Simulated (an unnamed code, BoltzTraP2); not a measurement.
**Strain and the band edges of BaCaS2 (invented, alpha-NaFeO2 type)**

What does a small strain do to the gap and valleys of BaCaS2 (invented, alpha-NaFeO2 type)? The cell was relaxed beforehand at this level; its volume lies 2.2 % over that of the starting entry.

Calculated with the unnamed code; DFT PBE, scalar-relativistic, plane waves, PAW.

## (1) The starting structure

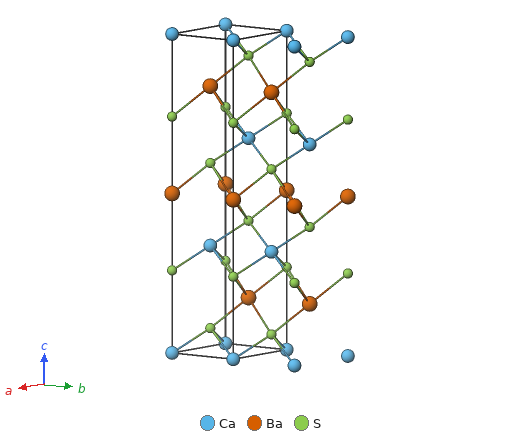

The cell as given, from a free direction (calcium blue, barium orange, sulfur green). 1×2×1 cells are drawn. This picture shows the conventional cell, with its axes. Bonds to atoms that aren't drawn are left out. Some periodic images of atoms are drawn too.

## (2) Tight relaxation

The runs that follow take small differences, which need a base closer to rest than an ordinary relaxation gives.

Input file input.yaml:

```yaml
crystal:
  lattice:
    - [2.1423466799, 1.2368846009, 7.0421471773]
    - [-2.1423466799, 1.2368846009, 7.0421471773]
    - [0.0, -2.4737686961, 7.0421472661]
  atoms:
    - { symbol: Ca, position: [1.0, 0.0, 0.0] }
    - { symbol: Ba, position: [0.5, 0.5, 0.5] }
    - { symbol: S, position: [0.2588563201, 0.2588563201, 0.2588563201] }
    - { symbol: S, position: [0.7411436799, 0.7411436799, 0.7411436799] }
kpoints:
  mp_grid: { grid: [9, 9, 9] }
hamiltonian:
  xc: pbe
scf:
  occupations: { method: fixed }
output:
  forces: true
  stress: true
  eigenvalues: true
relax:
  adjacent_minimum: "off"
  f_tol: 0.001
  max_steps: 60
  cell: { stress_tol: 0.01 }
```

Started as:

```console
dft run input.yaml --threads 2 --pin off --max-ram 5120MiB --backend cpu --events-out ev --progress --plain --runs-dir out
```

Numbers of over 12 decimals in the logs are rounded to 6 here.

Output:

```text
[...]
cell:  # Å, volume = 111.9960 Å³
    - [2.142557, 1.237006, 7.042827]
    - [-2.142557, 1.237006, 7.042827]
    - [0, -2.474012, 7.042827]
  atoms:
    - { symbol: Ca, position: [1.0, -5.551115123125783e-17, 5.551115123125783e-17] }
    - { symbol: Ba, position: [0.500000, 0.500000, 0.5] }
    - { symbol: S, position: [0.258821, 0.258821, 0.258821] }
    - { symbol: S, position: [0.741179, 0.741179, 0.741179] }
[key lines of the parts left out:]
SCF converged after 7 iterations
Free energy (F): -9578.936924 eV
Fermi energy:    5.886660 eV
P = ⅓ Tr σ = 0.0010 GPa (0.010 kbar)
```

The job ended after 23 s (2 threads of Arm Neoverse V2, shared host; peak memory 0.49 GiB).

Little changed from the start: no atom moved by 0.005 Å and no cell edge by 0.1 %.

This step gave:

| Item | Value |
| --- | --- |
| free energy | -9578.9369 eV |
| pressure | 9.75e-4 GPa |
| energy per atom | -2394.7342 eV |
| volume per atom | 28.00 Å³ |
| VBM k | 0, 0, 0 |
| CBM k | 0.1111, -0.4444, -0.4444 |
| gap on the ground-state mesh | 2.171 eV |
| direct gap on the ground-state mesh | 2.596 eV |

## (3) Effective masses

Central differences along 13 directions give the curvature at each extremum. Two step lengths are used, which the caption names.

Input file input.yaml:

```yaml
crystal:
  lattice:
    - [2.1425572819, 1.237006192, 7.0428267119]
    - [-2.1425572819, 1.237006192, 7.0428267119]
    - [0.0, -2.4740118784, 7.0428268008]
  atoms:
    - { symbol: Ca, position: [1.0, 0.0, 0.0] }
    - { symbol: Ba, position: [0.5, 0.5, 0.5] }
    - { symbol: S, position: [0.2588210962, 0.2588210962, 0.2588210962] }
    - { symbol: S, position: [0.7411789038, 0.7411789038, 0.7411789038] }
kpoints:
  mp_grid: { grid: [9, 9, 9] }
hamiltonian:
  xc: pbe
scf:
  occupations: { method: gaussian, width: 0.01 }
  n_extra_bands: 10
output:
  eigenvalues: true
  eigenstates:
    kpoints:
      - [0.0, -0.5, -0.5]
      - [0.002727989, -0.502727989, -0.5]
      - [0.001575005, -0.498424995, -0.50315001]
      - [0.008967205, -0.491032795, -0.491032794]
      - [0.003042676, -0.500815282, -0.502227393]
      - [0.000815282, -0.503042676, -0.497772607]
      - [0.008269751, -0.495588207, -0.493659228]
      - [-0.004411793, -0.508269751, -0.506340772]
      [... 151 more points cut here ...]
checkpoint:
  read: start.run
  write: ck
  compress: false
  write_wavefunctions: false
  write_every: 100000
```

Output:

```text
Warning: checkpoint.read: basis.xc_grid differs: saved 2, current 1 (points along each axis for each point of the dense box; where the key is left out runs that use forces, runs that use the stress, dielectric runs by a finite field, finite-displacement phonons, runs of phonons.displacement_patterns under a GGA or a meta-GGA, phonons by method: dfpt, dielectric runs by the response, runs on support functions, runs on [...]
[...]
--- Band table (eV; the first three rows and the last of 85) ---
  k-point 0: bands = [... 12 lower, 4.7829, 5.8074, 5.8074, 5.8867, 9.4082, 9.7541, 9.8783, 9.8783, ... 6 higher]
  k-point 1: bands = [... 12 lower, 4.8020, 5.3805, 5.7198, 5.7539, 9.6270, 9.7596, 10.1005, 10.1335, ... 6 higher]
  k-point 2: bands = [... 12 lower, 4.8211, 4.8392, 5.4738, 5.5333, 9.3603, 10.2291, 10.5440, 10.7815, ... 6 higher]
  k-point 84: bands = [... 12 lower, 5.0633, 5.2471, 5.3613, 5.3617, 9.4601, 9.9005, 10.5865, 10.7469, ... 6 higher]
[key lines of the parts left out:]
SCF converged after 3 iterations
Free energy (F): -9578.936966 eV
Fermi energy:    6.972135 eV
```

The job ended after 14 s (2 threads; peak memory 0.49 GiB).

This step gave:

```yaml
free_energy: -9578.9370 eV
gap: 2.134 eV
least_direct_gap_at_the_extrema: 2.568 eV
```

Principal masses from central differences at 0.008 and 0.03 1/Å; none where several bands meet, where no mass tensor could be fitted or where the gap at the point is too small for a parabola. Band extrema:

| band | point | k1 | k2 | k3 | valleys in the zone | degeneracy | E - E_VBM (eV) | direct gap there (eV) | m1 (m_e) | m2 (m_e) | m3 (m_e) | DOS mass of one valley (m_e) | conductivity mass (m_e) | non-parabolicity (1/eV) |
| --- | --- | --- | --- | --- | --- | --- | --- | --- | --- | --- | --- | --- | --- | --- |
| conduction | F | 0 | -0.5 | -0.5 | 3 | 1 | 2.134 | 2.568 | 0.329 | 0.333 | 1.35 | 0.529 | 0.442 | - |
| valence | Γ | 0 | 0 | 0 | 1 | 1 | 0 | 3.522 | 0.316 | 0.79 | 0.79 | 0.582 | 0.526 | - |
| valence | F | 0 | -0.5 | -0.5 | 3 | 1 | -0.4347 | 2.568 | - | - | - | - | - | - |

The refined gap is 2.134 eV, 37 meV under the value on the ground-state mesh, which misses an extremum. Spin–orbit coupling is left out, and with these heavy atoms it can move the edges and change the masses.

## (4) Strained cell: uniform, +0.5 %

Uniform scaling of the cell gives the volume potentials and the stiffness against it.

The cell differs from the one that the last finished run ended in (a 7.465 → 7.502 Å, b 7.465 → 7.502 Å, c 7.465 → 7.502 Å).

Input file input.yaml:

```yaml
crystal:
  lattice:
    - [2.1532700683, 1.243191223, 7.0780408455]
    - [-2.1532700683, 1.243191223, 7.0780408455]
    - [0.0, -2.4863819378, 7.0780409348]
  atoms:
    - { symbol: Ca, position: [1.0, 0.0, 0.0] }
    - { symbol: Ba, position: [0.5, 0.5, 0.5] }
    - { symbol: S, position: [0.2588210962, 0.2588210962, 0.2588210962] }
    - { symbol: S, position: [0.7411789038, 0.7411789038, 0.7411789038] }
kpoints:
  mp_grid: { grid: [6, 6, 6] }
hamiltonian:
  xc: pbe
scf:
  occupations: { method: gaussian, width: 0.01 }
  n_extra_bands: 7
output:
  forces: true
  stress: true
  eigenvalues: true
  eigenstates:
    kpoints: [[0.0, 0.5, 0.5], [0.5, 0.0, 0.5], [0.5, 0.5, 0.0], [0.0, 0.0, 0.0]]
  write_potential: true
  volumetric_format: npy
relax:
  adjacent_minimum: "off"
  f_tol: 0.002
  max_steps: 30
```

Output:

```text
[...]
--- Relaxed structure (3 steps of the walk, 3 accepted, 0 SCFs on fresh bases) ---
  F+E_penalty+E_count = -9578.93299768 eV   max|allowed force component| = 6.623e-5 eV/Å
  atoms:
    - { symbol: Ca, position: [1.0, -5.551115123125783e-17, 5.551115123125783e-17] }
    - { symbol: Ba, position: [0.5, 0.5, 0.5] }
    - { symbol: S, position: [0.258705, 0.258705, 0.258705] }
    - { symbol: S, position: [0.741295, 0.741295, 0.741295] }
[key lines of the parts left out:]
SCF converged after 4 iterations
Free energy (F): -9578.932998 eV
Fermi energy:    6.819469 eV
P = ⅓ Tr σ = -0.6924 GPa (-6.924 kbar)
```

It took 7.5 s on 2 threads; peak memory 0.41 GiB.

Hardly anything moved in the relaxation; the energy changed by under 0.2 meV an atom.

From the run's Fermi level; bands 1 to 16 are filled. Levels at the listed points:

| k1 | k2 | k3 | band 14 (eV) | band 15 (eV) | band 16 (eV) | band 17 (eV) | band 18 (eV) | band 19 (eV) |
| --- | --- | --- | --- | --- | --- | --- | --- | --- |
| 0 | 0.5 | 0.5 | -2.131 | -1.627 | -1.514 | 1.082 | 4.278 | 4.306 |
| 0.5 | 0 | 0.5 | -2.131 | -1.627 | -1.514 | 1.082 | 4.278 | 4.306 |
| 0.5 | 0.5 | 0 | -2.131 | -1.627 | -1.514 | 1.082 | 4.278 | 4.306 |
| 0 | 0 | 0 | -1.157 | -1.157 | -1.082 | 2.383 | 2.774 | 2.909 |

The pressure is -0.69 GPa.

## (5) Strained cell: uniform, -0.5 %

The opposite sign, so that central differences cancel the even orders.

The cell differs from the one that the last finished run ended in (a 7.502 → 7.427 Å, b 7.502 → 7.427 Å, c 7.502 → 7.427 Å).

input.yaml, as its differences from that of step 4:

```diff
@@ -2,5 +2,5 @@
   lattice:
-    - [2.1532700683, 1.243191223, 7.0780408455]
-    - [-2.1532700683, 1.243191223, 7.0780408455]
-    - [0.0, -2.4863819378, 7.0780409348]
+    - [2.1318444955, 1.2308211611, 7.0076125784]
+    - [-2.1318444955, 1.2308211611, 7.0076125784]
+    - [0.0, -2.461641819, 7.0076126668]
   atoms:
```

Output:

```text
[...]
Crystal: 4 atoms, lattice volume = 110.324 Å³
Basis set: ecut = 420 eV, 2135 PW (Γ), FFT grids on a1−a2, a2, −a2+a3, exchange–correlation on 60×100×60 points (8 copies of the dense FFT grid, shifted against one another)
Bands: 23, of which v1, the nominal top of the filled ones, is band 16 counted from 1 (15 counted from 0)
Symmetry: 12 space group operations
[...]
--- Relaxed structure (3 steps of the walk, 2 accepted, 0 SCFs on fresh bases) ---
  F+E_penalty+E_count = -9578.93282883 eV   max|allowed force component| = 5.505e-5 eV/Å
  atoms:
    - { symbol: Ca, position: [1.000000, 0.0, 0.0] }
    - { symbol: Ba, position: [0.5, 0.5, 0.5] }
    - { symbol: S, position: [0.258941, 0.258941, 0.258941] }
    - { symbol: S, position: [0.741059, 0.741059, 0.741059] }
[key lines of the parts left out:]
SCF converged after 4 iterations
Free energy (F): -9578.932829 eV
Fermi energy:    7.090484 eV
P = ⅓ Tr σ = 0.7463 GPa (7.463 kbar)
```

It took 7.4 s on 2 threads; peak memory 0.41 GiB; 14 s of CPU time.

Hardly anything moved in the relaxation; the energy changed by under 0.2 meV an atom.

From the run's Fermi level; bands 1 to 16 are filled. Levels at the listed points:

| k1 | k2 | k3 | band 14 (eV) | band 15 (eV) | band 16 (eV) | band 17 (eV) | band 18 (eV) | band 19 (eV) |
| --- | --- | --- | --- | --- | --- | --- | --- | --- |
| 0 | 0.5 | 0.5 | -2.159 | -1.611 | -1.488 | 1.051 | 4.402 | 4.411 |
| 0.5 | 0 | 0.5 | -2.159 | -1.611 | -1.488 | 1.051 | 4.402 | 4.411 |
| 0.5 | 0.5 | 0 | -2.159 | -1.611 | -1.488 | 1.051 | 4.402 | 4.411 |
| 0 | 0 | 0 | -1.134 | -1.134 | -1.051 | 2.521 | 2.833 | 2.939 |

The pressure is 0.75 GPa.

## (6) Strained cell: along x, +0.5 %

A stretch along x gives the potentials and stresses for that axis.

The cell differs from the one that the last finished run ended in (a 7.427 → 7.468 Å, b 7.427 → 7.468 Å, c 7.427 → 7.465 Å).

input.yaml, as its differences from that of step 5:

```diff
@@ -2,5 +2,5 @@
   lattice:
-    - [2.1318444955, 1.2308211611, 7.0076125784]
-    - [-2.1318444955, 1.2308211611, 7.0076125784]
-    - [0.0, -2.461641819, 7.0076126668]
+    - [2.1532700683, 1.237006192, 7.0428267119]
+    - [-2.1532700683, 1.237006192, 7.0428267119]
+    - [0.0, -2.4740118784, 7.0428268008]
   atoms:
```

Output:

```text
[...]
Crystal: 4 atoms, lattice volume = 112.556 Å³
Basis set: ecut = 420 eV, 2167 PW (Γ), FFT grids on a1−a2, a2, −a2+a3, exchange–correlation on 60×100×60 points (8 copies of the dense FFT grid, shifted against one another)
Bands: 23, of which v1, the nominal top of the filled ones, is band 16 counted from 1 (15 counted from 0)
Symmetry: 4 space group operations
[...]
--- Relaxed structure (3 steps of the walk, 3 accepted, 0 SCFs on fresh bases) ---
  F+E_penalty+E_count = -9578.93598751 eV   max|allowed force component| = 3.942e-4 eV/Å
  atoms:
    - { symbol: Ca, position: [1.000000, -1.1102230246251565e-16, 0.0] }
    - { symbol: Ba, position: [0.500000, 0.500000, 0.500000] }
    - { symbol: S, position: [0.258501, 0.258501, 0.259376] }
    - { symbol: S, position: [0.741499, 0.741499, 0.740624] }
[key lines of the parts left out:]
SCF converged after 4 iterations
Free energy (F): -9578.935988 eV
Fermi energy:    6.911748 eV
P = ⅓ Tr σ = -0.2303 GPa (-2.303 kbar)
```

Wall time 14 s (2 threads); peak memory 0.47 GiB; 28 s of CPU time.

No atom moved by 0.005 Å in the relaxation.

From the run's Fermi level; bands 1 to 16 are filled. Levels at the listed points:

| k1 | k2 | k3 | band 14 (eV) | band 15 (eV) | band 16 (eV) | band 17 (eV) | band 18 (eV) | band 19 (eV) |
| --- | --- | --- | --- | --- | --- | --- | --- | --- |
| 0 | 0.5 | 0.5 | -2.14 | -1.623 | -1.506 | 1.07 | 4.313 | 4.338 |
| 0.5 | 0 | 0.5 | -2.14 | -1.623 | -1.506 | 1.07 | 4.313 | 4.338 |
| 0.5 | 0.5 | 0 | -2.158 | -1.641 | -1.504 | 1.07 | 4.315 | 4.334 |
| 0 | 0 | 0 | -1.163 | -1.15 | -1.07 | 2.436 | 2.792 | 2.89 |

## (7) Strained cell: along x, -0.5 %

The same strain reversed: the difference of the two runs gives the linear term.

The cell differs from the one that the last finished run ended in (γ 33.5 → 33.2°; other edges change by under 0.2 %).

input.yaml, as its differences from that of step 6:

```diff
@@ -2,4 +2,4 @@
   lattice:
-    - [2.1532700683, 1.237006192, 7.0428267119]
-    - [-2.1532700683, 1.237006192, 7.0428267119]
+    - [2.1318444955, 1.237006192, 7.0428267119]
+    - [-2.1318444955, 1.237006192, 7.0428267119]
     - [0.0, -2.4740118784, 7.0428268008]
```

Output:

```text
[...]
Crystal: 4 atoms, lattice volume = 111.436 Å³
Basis set: ecut = 420 eV, 2143 PW (Γ), FFT grids on a1−a2, a2, −a2+a3, exchange–correlation on 60×100×60 points (8 copies of the dense FFT grid, shifted against one another)
Bands: 23, of which v1, the nominal top of the filled ones, is band 16 counted from 1 (15 counted from 0)
Symmetry: 4 space group operations
[...]
--- Relaxed structure (3 steps of the walk, 3 accepted, 0 SCFs on fresh bases) ---
  F+E_penalty+E_count = -9578.93595222 eV   max|allowed force component| = 5.893e-5 eV/Å
  atoms:
    - { symbol: Ca, position: [1.000000, 0.0, 0.0] }
    - { symbol: Ba, position: [0.500000, 0.500000, 0.500000] }
    - { symbol: S, position: [0.259132, 0.259132, 0.258293] }
    - { symbol: S, position: [0.740868, 0.740868, 0.741707] }
[key lines of the parts left out:]
SCF converged after 4 iterations
Free energy (F): -9578.935952 eV
Fermi energy:    6.995889 eV
P = ⅓ Tr σ = 0.2415 GPa (2.415 kbar)
```

Wall time 14 s (2 threads); peak memory 0.47 GiB.

Hardly anything moved in the relaxation; the energy changed by under 0.2 meV an atom.

From the run's Fermi level; bands 1 to 16 are filled. Levels at the listed points:

| k1 | k2 | k3 | band 14 (eV) | band 15 (eV) | band 16 (eV) | band 17 (eV) | band 18 (eV) | band 19 (eV) |
| --- | --- | --- | --- | --- | --- | --- | --- | --- |
| 0 | 0.5 | 0.5 | -2.149 | -1.615 | -1.497 | 1.063 | 4.366 | 4.378 |
| 0.5 | 0 | 0.5 | -2.149 | -1.615 | -1.497 | 1.063 | 4.366 | 4.378 |
| 0.5 | 0.5 | 0 | -2.131 | -1.597 | -1.498 | 1.064 | 4.364 | 4.382 |
| 0 | 0 | 0 | -1.142 | -1.129 | -1.063 | 2.469 | 2.811 | 2.918 |

(Part 1 of 2 ends here.)

[Launcher and loader lines and one remark on files are left out of these logs.]

[Logs are printed without paths, hosts, clocks, repeated set-up lines and the standing remarks that a program may print on its own settings, such as how far it seeks lower states.]

[Hosts, paths, dates, database ids (printed as entryN), source tags and the programs' standing remarks are cut or masked in the printed files.]
